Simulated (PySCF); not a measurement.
# GeCl (charge +1): what the fields show

```yaml
atoms:
  - { symbol: Ge, position_ang: [0.0000, 0.0000, -0.6638] }
  - { symbol: Cl, position_ang: [0.0000, 0.0000, 1.4032] }
```

These are results of PBE0/cc-pVTZ(-PP), non-relativistic Hamiltonian with scalar-relativistic core potentials where named, at a bond length of 2.067 Å in PySCF 2.14.0, not measurements.

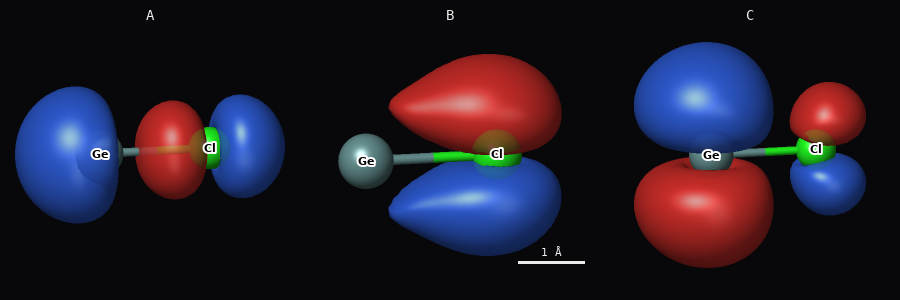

Figure 1. Three frontier orbitals, each drawn at the value that holds 80 % of its norm (blue and red are the two phases), in no order; of a degenerate pair one member is drawn.

**Name the orbitals and rank them from lowest to highest energy.**

Orbital B: π, occupied, −16.36 eV; mainly on Cl (90 %).
Orbital A: σ, occupied, −16.15 eV; shared between the atoms (Ge 50 %, Cl 50 %).
Orbital C: π, empty, −9.48 eV; mainly on Ge (90 %).

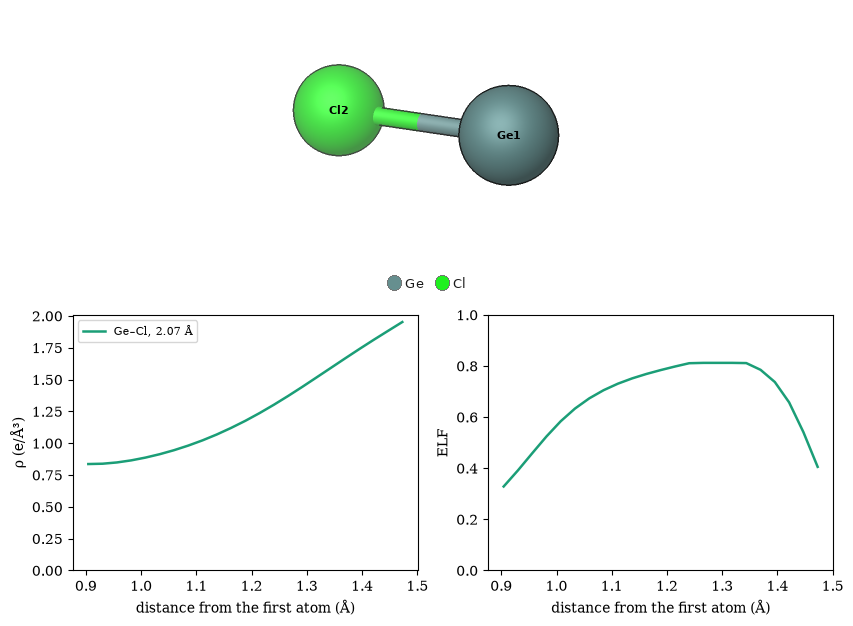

Figure 2. Electron density and electron localisation function along straight lines between neighbouring atoms. The curves leave out the atomic cores. The structure is drawn too.

**What can be read from the curves?**

Ge–Cl (2.07 Å): the density is about 0.91 e/Å³ at the midpoint; the ELF peaks at about 0.80 in the valence shell of Cl, 0.8 Å from its nucleus, and is about 0.65 at the midpoint.
